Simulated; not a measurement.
# Sb and Li on Mg(0001), bridge start, 2x2 cell: work function, bands and core levels, part 6 of 6

Wanted: core-level shifts and unfolded surface bands for Sb and Li on Mg(0001), bridge start, 2x2 cell.

DFT, PBE, plane-wave PAW, default files, scalar-relativistic (the session's first sound run).

So far. Step 5 (With spin–orbit coupling): Of the bands kept, 10 cross the Fermi level on this path (spinor bands, one electron each). Step 6 (A slab without images along the normal): The work function move by 0.00 eV at most against the base run, and the converged energy is the same to the last digits.

## 11. Spin texture

This step: DFT, PBE, plane-wave PAW, default files, with spin-orbit coupling.

System of this step: LiMg16Sb. The cell holds 18 atoms: 1 Sb, 1 Li and 16 Mg. Cell: a = 6.380 Å, b = 6.380 Å, c = 24.835 Å, α = 90.0°, β = 90.0°, γ = 60.0°. It derives from Mg. How the cell was made: adsorbate; added: Sb; second: Li; site: bridge; coverage 0.25 monolayer; cell: 2x2; on one face. Regions: ad, 2 atoms (1 Sb and 1 Li); L1, 4 atoms (4 Mg); L2, 4 atoms (4 Mg); L3, 4 atoms (4 Mg); rest, 4 atoms (4 Mg). Vacuum lies along c.

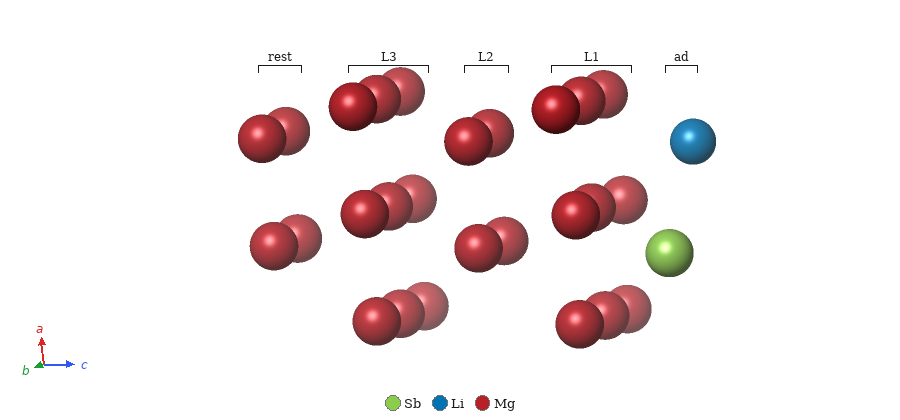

The cell of this step (antimony green, lithium blue, magnesium red). Some periodic images of atoms are drawn too.

With spinors each state has a spin direction, which spin-resolved photoemission measures; a small grid round the zone centre shows its winding.

Input file input.yaml:

```yaml
crystal:
  lattice:
    - [6.38, 0.0, 0.0]
    - [3.19, 5.5252420761, 0.0]
    - [0.0, 0.0, 24.835]
  atoms:
    - { symbol: Sb, position: [0.3205756485, -0.1803667908, 0.7031570999] }
    - { symbol: Li, position: [0.8043109782, 0.3081962739, 0.714045718] }
    - { symbol: Mg, position: [-0.0024536118, 0.0054610316, 0.6130155392] }
    - { symbol: Mg, position: [0.506196006, 0.0064897353, 0.6214232779] }
    - { symbol: Mg, position: [0.0031473367, 0.5037316832, 0.6146494784] }
    - { symbol: Mg, position: [0.5051935789, 0.4977038857, 0.612813988] }
    - { symbol: Mg, position: [0.8345664785, 0.3348256232, 0.5093784368] }
    - { symbol: Mg, position: [0.3327198272, 0.3320275299, 0.5117421581] }
    - { symbol: Mg, position: [0.8317617131, 0.8331599183, 0.5117710971] }
    - { symbol: Mg, position: [0.3340193065, 0.8344233832, 0.5100091055] }
    - { symbol: Mg, position: [0.0, 0.0, 0.406482786] }
    - { symbol: Mg, position: [0.5, 0.0, 0.406482786] }
    - { symbol: Mg, position: [0.0, 0.5, 0.406482786] }
    - { symbol: Mg, position: [0.5, 0.5, 0.406482786] }
    - { symbol: Mg, position: [0.833333333, 0.333333333, 0.301993155] }
    - { symbol: Mg, position: [0.333333333, 0.333333333, 0.301993155] }
    - { symbol: Mg, position: [0.833333333, 0.833333333, 0.301993155] }
    - { symbol: Mg, position: [0.333333333, 0.833333333, 0.301993155] }
kpoints:
  mp_grid: { grid: [6, 6, 1] }
  band_path:
    path:
      - [-0.2538521, -0.3467685, 0.0]
      - [-0.1903891, -0.3150369, 0.0]
      - [-0.1269261, -0.2833054, 0.0]
      - [-0.063463, -0.2515739, 0.0]
      - [0.0, -0.2198424, 0.0]
      - [0.063463, -0.1881109, 0.0]
      # [... 73 more points ...]
      - [0.1903891, 0.3150369, 0.0]
      - [0.2538521, 0.3467685, 0.0]
    npoints: 1
scf:
  occupations: { method: fermi_dirac, width: 0.05 }
  n_extra_bands: 50
hamiltonian:
  xc: pbe
  pseudopotentials: { kind: paw_fr }
output:
  forces: true
  write_potential: true
  volumetric_format: []
  fatbands: true
efield:
  axis: 3
  dipole_correction: true
magnetization:
  noncollinear: true
  spin_orbit: true
```

Started as:

```bash
$ dft run input.yaml --threads 4 --pin off --max-ram 20480MiB --backend cpu --events-out ev --progress --plain --runs-dir out
```

Numbers of over 12 decimals in the logs are rounded to 6 here.

The log of the run:

```text
scf.n_extra_bands = 50 over 178 filled bands (N_el = 178.0): the run solves 228 bands
Engine: dft, aarch64-unknown-linux-gnu
Pseudopotentials: kind: paw_fr
Pseudopotential: Sb, paw_fr, valence charge 15, recommended cutoff 420 eV (normal), Sb.paw#standard-fr
Pseudopotential: Li, paw_fr, valence charge 3, recommended cutoff 420 eV (normal), Li.paw#standard-fr
Pseudopotential: Mg, paw_fr, valence charge 10, recommended cutoff 420 eV (normal), Mg.paw#standard-fr
Functional definition: PBE
  parameter kappa = 0.804
  parameter beta = 0.066725
  exchange = pbe_x(kappa = kappa, mu = beta*pi^2/3)
  correlation = pbe_c(beta = beta)
non-collinear run that drives no moment, with spin-orbit: no starting moment large enough to seed its density (crystal.atoms[].spin), no starting occupations that ask for one, no magnetisation constraint and no magnetic field, so the semilocal B_xc is pinned to zero
Crystal: 18 atoms, lattice volume = 875.460 Å³
Basis set: ecut = 420 eV, 17255 PW (Γ), exchange–correlation on 90×90×360 points (8 copies of the dense FFT grid, shifted against one another)
Bands: 228, of which v1, the nominal top of the filled ones, is band 178 counted from 1 (177 counted from 0)
Symmetry: 1 space group operations + 1 with time reversal
Space group: P1 (ITA 1), of the structure as read, at distance tolerance 9.6e-5 Å
k-points: 20 of 36 (time reversal used)
Projection manifold: j_resolved (fully-relativistic pseudo-atomic orbitals)
Non-local potential: Sb, projectors of the file, l = 0: 2, l = 1: 4, l = 2: 4, l = 3: 4
Non-local potential: Li, projectors of the file, l = 0: 3, l = 1: 4, l = 2: 2
Non-local potential: Mg, projectors of the file, l = 0: 3, l = 1: 4, l = 2: 2
PAW form: soft (Blöchl's): semilocal exchange-correlation on the pseudo side does not see the compensation charge
PAW one-centre angular grid: Sb, 590 points (default); XC on 96 Gauss nodes
PAW one-centre angular grid: Li, 110 points (default); XC on 64 Gauss nodes
PAW one-centre angular grid: Mg, 110 points (default); XC on 96 Gauss nodes
Initial density: superposition of atomic densities (neutral atoms: chi_scale 0, normalization atom)
Initial wavefunctions: pseudopotential atomic-orbital guess
Functional: x = pbe(κ = 0.804, μ = 0.219515), c = pbe(β = 0.066725)
SCF iter   1: F=—  HF=-37472.485441 eV  |F-HF|=—  |Δ(HF+E_count)|=         —  Δρ=1.18e-2  dr2=7.89e0  dr2_m=0.00e0 (ungated)  ethr=3.10e-3  |M|=0.00e0 ∫|m|=0.00e0 μB  |m|>n=0.0e0 m-floor=0.0e0 τ_xc=0.0e0  β_m=1.00  p=0.000 e·Å  D=1.73e-8 V/Å  ΔV_dip=-0.00 eV  dr2_dipole=2.71e0  V_vac-E_F(+/−)=4.84/4.84 eV  ⟨swp⟩=10.9  Hψ=25663  notcnv=0  defer=533
efield: sawtooth ramp at fractional position 0.9580 (placed from the atoms, in the widest stretch of the axis that holds none; the zero of the levels goes with the place), width 0.1000; the density the first Hamiltonian is built on has a dipole p = 0.000 e·Å; the dipole correction subtracts the counter field D = 1.73e-8 V/Å, which shifts the + side's vacuum level by -0.00 eV against the − side's; the planar-averaged density in the ramp window peaks in size at 2.9e-6 e/Å³
preconditioner: auto → LDOS  [metal: Δε(μ)=0.002 eV  Ē_g=5.615 eV  σ=0.050 eV  W_gap=0.01  n_scr=124 (ndim 8)  ℏωp=7.7 eV  f_vac=0.457  D(μ)=9.17/eV (n_scr^D=52)  β→1.0]
spin=Noncollinear: LDOS preconditioning applied to the charge; magnetization (m_x, m_y, m_z) channels mix plain (no charge-response kernel on spin).
SCF iter   2: F=—  HF=-37471.547258 eV  |F-HF|=—  |Δ(HF+E_count)|=   9.38e-1  Δρ=3.72e-3  dr2=2.48e-1  dr2_m=0.00e0 (ungated)  ethr=3.10e-3  |M|=0.00e0 ∫|m|=0.00e0 μB  |m|>n=0.0e0 m-floor=0.0e0 τ_xc=0.0e0  β_m=0.99  p=0.066 e·Å  D=1.36e-2 V/Å  ΔV_dip=-0.34 eV  dr2_dipole=2.37e-2  V_vac-E_F(+/−)=3.42/3.76 eV  ⟨swp⟩=3.0  Hψ=6478  notcnv=0  defer=638
SCF iter   3: F=—  HF=-37471.572204 eV  |F-HF|=—  |Δ(HF+E_count)|=   2.49e-2  Δρ=1.88e-3  dr2=5.73e-2  dr2_m=0.00e0 (ungated)  ethr=1.39e-4  |M|=0.00e0 ∫|m|=0.00e0 μB  |m|>n=0.0e0 m-floor=0.0e0 τ_xc=0.0e0  β_m=0.89  p=0.047 e·Å  D=9.74e-3 V/Å  ΔV_dip=-0.24 eV  dr2_dipole=1.96e-4  V_vac-E_F(+/−)=3.57/3.81 eV  ⟨swp⟩=2.9  Hψ=5476  notcnv=0  defer=638
SCF iter   4: F=—  HF=-37471.561375 eV  |F-HF|=—  |Δ(HF+E_count)|=   1.08e-2  Δρ=7.63e-4  dr2=9.67e-3  dr2_m=0.00e0 (ungated)  ethr=3.22e-5  |M|=0.00e0 ∫|m|=0.00e0 μB  |m|>n=0.0e0 m-floor=0.0e0 τ_xc=0.0e0  β_m=0.81  p=0.051 e·Å  D=1.05e-2 V/Å  ΔV_dip=-0.26 eV  dr2_dipole=6.28e-5  V_vac-E_F(+/−)=3.51/3.77 eV  ⟨swp⟩=3.0  Hψ=5274  notcnv=0  defer=638
SCF iter   5: F=—  HF=-37471.559507 eV  |F-HF|=—  |Δ(HF+E_count)|=   1.87e-3  Δρ=2.00e-4  dr2=9.80e-4  dr2_m=0.00e0 (ungated)  ethr=5.43e-6  |M|=0.00e0 ∫|m|=0.00e0 μB  |m|>n=0.0e0 m-floor=0.0e0 τ_xc=0.0e0  β_m=0.80  p=0.045 e·Å  D=9.38e-3 V/Å  ΔV_dip=-0.23 eV  dr2_dipole=3.68e-5  V_vac-E_F(+/−)=3.52/3.75 eV  ⟨swp⟩=2.0  Hψ=4896  notcnv=0  defer=638
SCF iter   6: F=—  HF=-37471.559441 eV  |F-HF|=—  |Δ(HF+E_count)|=   6.59e-5  Δρ=6.53e-5  dr2=1.44e-4  dr2_m=0.00e0 (ungated)  ethr=5.50e-7  |M|=0.00e0 ∫|m|=0.00e0 μB  |m|>n=0.0e0 m-floor=0.0e0 τ_xc=0.0e0  β_m=0.86  p=0.044 e·Å  D=9.16e-3 V/Å  ΔV_dip=-0.23 eV  dr2_dipole=8.35e-6  V_vac-E_F(+/−)=3.52/3.75 eV  ⟨swp⟩=2.0  Hψ=4896  notcnv=0  defer=638
SCF iter   7: F=—  HF=-37471.559438 eV  |F-HF|=—  |Δ(HF+E_count)|=   3.68e-6  Δρ=2.11e-5  dr2=9.83e-6  dr2_m=0.00e0 (ungated)  ethr=8.08e-8  |M|=0.00e0 ∫|m|=0.00e0 μB  |m|>n=0.0e0 m-floor=0.0e0 τ_xc=0.0e0  β_m=0.81  p=0.043 e·Å  D=8.98e-3 V/Å  ΔV_dip=-0.22 eV  dr2_dipole=3.28e-7  V_vac-E_F(+/−)=3.52/3.75 eV  ⟨swp⟩=2.0  Hψ=4913  notcnv=0  defer=638
SCF iter   8: F=—  HF=-37471.559342 eV  |F-HF|=—  |Δ(HF+E_count)|=   9.58e-5  Δρ=5.24e-6  dr2=5.60e-7  dr2_m=0.00e0 (ungated)  ethr=5.52e-9  |M|=0.00e0 ∫|m|=0.00e0 μB  |m|>n=0.0e0 m-floor=0.0e0 τ_xc=0.0e0  β_m=0.82  p=0.043 e·Å  D=8.93e-3 V/Å  ΔV_dip=-0.22 eV  dr2_dipole=1.36e-7  V_vac-E_F(+/−)=3.52/3.75 eV  ⟨swp⟩=2.0  Hψ=5574  notcnv=0  defer=638
SCF iter   9: F=-37471.559342 eV  HF=-37471.559342 eV  |F-HF|=2.29e-9  |Δ(HF+E_count)|=   1.18e-7  Δρ=1.49e-6  dr2=3.37e-8  dr2_m=0.00e0 (ungated)  ethr=5.62e-11  |M|=0.00e0 ∫|m|=0.00e0 μB  |m|>n=0.0e0 m-floor=0.0e0 τ_xc=0.0e0  p=0.043 e·Å  D=8.92e-3 V/Å  ΔV_dip=-0.22 eV  dr2_dipole=2.89e-9  V_vac-E_F(+/−)=3.52/3.75 eV  ⟨swp⟩=24.7  Hψ=37687  notcnv=0
SCF 1 converged in 9 iterations: F = -37471.559342 eV  dr2 = 3.37e-8
[...]
NSCF: frozen V_eff on 81 k-points
```

Elapsed: 59 min, on 4 threads of Arm Neoverse V1, shared host; peak memory 17 GiB.

The run was cut off at the time limit after its SCF cycle had converged; no result of it is taken.

## 12. Other settings

This step: DFT, PBE, plane-wave PAW, default files, scalar-relativistic; changed: scf.convergence.dr2_threshold = 0.0001.

Other settings are tried.

input.yaml, the sections that differ from step 11:

```yaml
kpoints:
  mp_grid: { grid: [6, 6, 1] }
scf:
  occupations: { method: fermi_dirac, width: 0.05 }
  n_extra_bands: 25
  convergence: { dr2_threshold: 0.0001 }
hamiltonian:
  xc: pbe
  pseudopotentials: { kind: paw }
output:
  forces: true
  write_potential: true
  volumetric_format: []
  dos:
    projected:
      site_lists:
        adsorbate: [0, 1]
        layer_1: [2, 3, 4, 5]
        layer_2: [6, 7, 8, 9]
        layer_3: [10, 11, 12, 13]
        other_layers: [14, 15, 16, 17]
    de: 0.05
    e_range: [-30, 12]
    method: { smearing: { sigma: 0.15, scheme: gaussian } }
# crystal, efield: as in step 11
# magnetization: removed
```

The log of the run:

```text
Warning: scf.convergence.dr2_threshold = 1e-4 eV is looser than this run's default, which is 1e-7 eV or tighter. The error in the forces grows as the threshold's square root, so leave the key out unless less accurate forces are enough
[...]
Crystal: 18 atoms, lattice volume = 875.460 Å³
Basis set: ecut = 420 eV, 17255 PW (Γ), exchange–correlation on 90×90×360 points (8 copies of the dense FFT grid, shifted against one another)
Bands: 114, of which v1, the nominal top of the filled ones, is band 89 counted from 1 (88 counted from 0)
Symmetry: 1 space group operations
[...]
k-points: 20 of 36 (time reversal used)
[...]
SCF iter   1: F=—  HF=-37468.500501 eV  |F-HF|=—  |Δ(HF+E_count)|=         —  Δρ=1.22e-3  dr2=1.18e-1  ethr=1.77e-3  p=0.079 e·Å  D=1.64e-2 V/Å  ΔV_dip=-0.41 eV  dr2_dipole=8.51e-3  V_vac-E_F(+/−)=3.40/3.81 eV  ⟨swp⟩=11.8  Hψ=11966  notcnv=0  defer=185
[...]
SCF iter   6: F=-37468.489713 eV  HF=-37468.489714 eV  |F-HF|=1.18e-6  |Δ(HF+E_count)|=   9.65e-7  Δρ=5.40e-6  dr2=1.72e-6  ethr=2.16e-8  p=0.041 e·Å  D=8.44e-3 V/Å  ΔV_dip=-0.21 eV  dr2_dipole=1.51e-7  V_vac-E_F(+/−)=3.54/3.75 eV  ⟨swp⟩=24.9  Hψ=19982  notcnv=0
SCF 1 converged in 6 iterations: F = -37468.489713 eV  dr2 = 1.72e-6
[...]
SCF converged after 6 iterations
Free energy (F): -37468.489713 eV
[...]
Internal energy: -37468.410767 eV  (E = F + TS)
E sigma→0 (E₀):  -37468.450240 eV
Entropy (-TS):   -0.078946 eV (-4.386 meV/atom)
Fermi energy:    0.854513 eV
Dipole field:    D = 0.008690 V/Å  (p = 0.042041 e·Å, saw-weighted, corrected)
Work function:   Φ+ = 3.5335 eV   Φ− = 3.7492 eV
[...]
--- Forces (eV/Å), atoms counted from 1 ---
  atom   1  Sb    -0.00112844     0.00165443    -0.00576767
  atom   2  Li     0.00096598    -0.00114783     0.00049835
  atom   3  Mg     0.00551193    -0.00253019     0.00246049
  atom   4  Mg    -0.00563880    -0.00266760     0.00121468
  atom   5  Mg     0.00225853    -0.00102142     0.00008986
  atom   6  Mg    -0.00171619     0.00666079     0.00349366
  atom   7  Mg     0.00177931     0.00052769    -0.00013446
  atom   8  Mg    -0.00213541    -0.00111112    -0.00068793
  atom   9  Mg    -0.00255656    -0.00264187    -0.00016083
  atom  10  Mg     0.00268280     0.00044938     0.00137685
  atom  11  Mg    -0.02969014     0.00168675     0.01447416
  atom  12  Mg     0.03076214     0.01785083     0.06582880
  atom  13  Mg     0.01744433     0.01076875     0.12065103
  atom  14  Mg    -0.01369620    -0.02576028     0.01403841
  atom  15  Mg    -0.00197314    -0.00151116    -0.05352355
  atom  16  Mg    -0.00093905    -0.00148679    -0.05078460
  atom  17  Mg    -0.00145966     0.00012300    -0.05079290
  atom  18  Mg    -0.00049550     0.00014315    -0.06243456
  max |Σ_I F_I| component: 1.60e-4 eV/Å
--- Band table (eV; the first three rows and the last of 20) ---
  k-point 0: bands = [... 85 lower, -0.2844, -0.2643, -0.1874, -0.1271, 0.0189, 0.6187, 0.9769, 1.0925, ... 21 higher]
  k-point 1: bands = [... 85 lower, -0.0959, -0.0357, 0.0913, 0.3209, 0.5102, 0.8793, 1.1249, 1.1918, ... 21 higher]
  k-point 2: bands = [... 85 lower, 0.0888, 0.4118, 0.7117, 0.8063, 0.9726, 1.4105, 1.6611, 1.8857, ... 21 higher]
  k-point 19: bands = [... 85 lower, 0.1475, 0.2597, 0.5897, 0.9506, 1.6579, 1.6970, 2.2755, 2.4331, ... 21 higher]
```

Run time: 70 s. Hardware: 4 threads; peak memory 3 GiB.

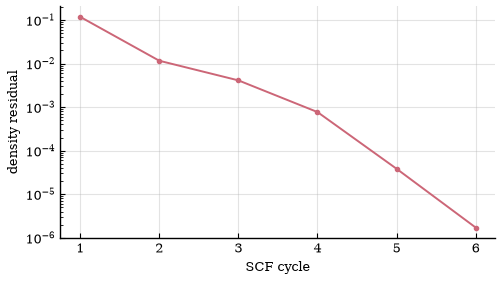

Residual by cycle in this run.

The setting was moved on purpose (scf.convergence.dr2_threshold = 0.0001), yet the run converged, and its energy lies within 1 meV an atom of the base run's, at the same geometry.

The two runs compared:

```
                               quantity   this run  sound run  difference
                       free energy (eV)  -37468.49  -37468.49      1.3e-6
           energy at zero smearing (eV)  -37468.45  -37468.45     -1.4e-7
                  smearing term TS (eV)   0.078946   0.078948     -2.9e-6
                      Fermi energy (eV)    0.85451    0.85465     -1.4e-4
                 gap by band count (eV)    -1.0929    -1.0929     -4.3e-5
DOS at the Fermi level (states/eV/cell)     9.4448      9.445     -2.0e-4
         work function, upper face (eV)     3.5367     3.5369     -2.0e-4
         work function, lower face (eV)     3.7461     3.7452      9.0e-4
```

## 13. Summary of results

| Quantity | Value |
| --- | --- |
| work function | 3.54 eV (other face 3.75 eV) |
| change from the clean face | -0.22 eV |
| states held at the top | 2.38 eV at Γ (84 % in the top region) |
| Mg core shifts among the listed atoms, from the last listed one | +0.00 to +0.21 eV |

**Reading.** The Fermi level of Sb and Li on Mg(0001), bridge start, 2x2 cell lies 3.54 eV (other face 3.75 eV) below the vacuum, a change of -0.22 eV from the clean face. 1 level of weight over 0.3 between −3.0 and 3.0 eV at the labelled points keeps to the outer layers (over 60 % in the top region, under 6 % in the middle), as surface states do (in so thin a slab a quantum-well level with a node in the middle can look the same); it lies at 2.38 eV (Γ), an empty state that only inverse or two-photon photoemission would see. The group slid 1.0 Å sideways from its starting site. After relaxation Sb1 stands 2.18 Å above the top layer, bonded to 3 Mg atoms at 2.87 to 2.89 Å. The bare lower face differs from the lower face of the clean 1×1 slab by 0.02 eV, a measure of the error from mesh and slab. Core shifts by the Z+1 route: Mg +0.00 to +0.21 eV. Among the sites run, the most bound Mg 2p level is that of Mg4 (layer 1), bonded to 9 Mg and 1 Sb; the least bound, 0.21 eV shallower, that of Mg11 (layer 3), bonded to 12 Mg. At 21.2 eV the valence spectrum has its highest listed peaks within 10.8 eV at 1.4 eV (Sb 5p) and 2.2 eV (Sb 5p). At 1486.7 eV the valence spectrum has its highest listed peaks within 13 eV at 1.5 eV (Sb 5p), 2.2 eV (Sb 5p), 4.1 eV (Mg 3s), 4.8 eV (Mg 3s) and 8.7 eV (Sb 5s), and the deeper Sb 4d line at 28.2 eV is higher still (without the spin–orbit splitting that a measurement shows). The shell named is the one with most of the intensity, cross sections included, not always the one with most states there. In the main run, from 1486.7 eV towards hard X-rays the Sb 5s share grows by 16 points, as its cross section falls more slowly with photon energy than those of the shells it gains on. With spin-orbit coupling on, the work function stays within 0.02 eV. With Coulomb interaction cut along the normal, the work function stays within 0.02 eV. Semilocal functionals put filled localised shells such as Sb 4d too near the top of the filled states. The slab's own atoms span 7.9 Å, so bulk bands appear as a few quantum-well levels, and states of the two faces can mix.

[Logs are printed without paths, hosts, clocks, repeated set-up lines and the standing remarks that a program may print on its own settings, such as how far it seeks lower states.]

[Hosts, paths, dates, database ids (printed as entryN), source tags and the programs' standing remarks are cut or masked in the printed files.]

[Maps of the electrostatic potential energy from the program leave out the sawtooth potential of an applied field or a dipole correction, so their vacuum need not be flat; work functions include it.]
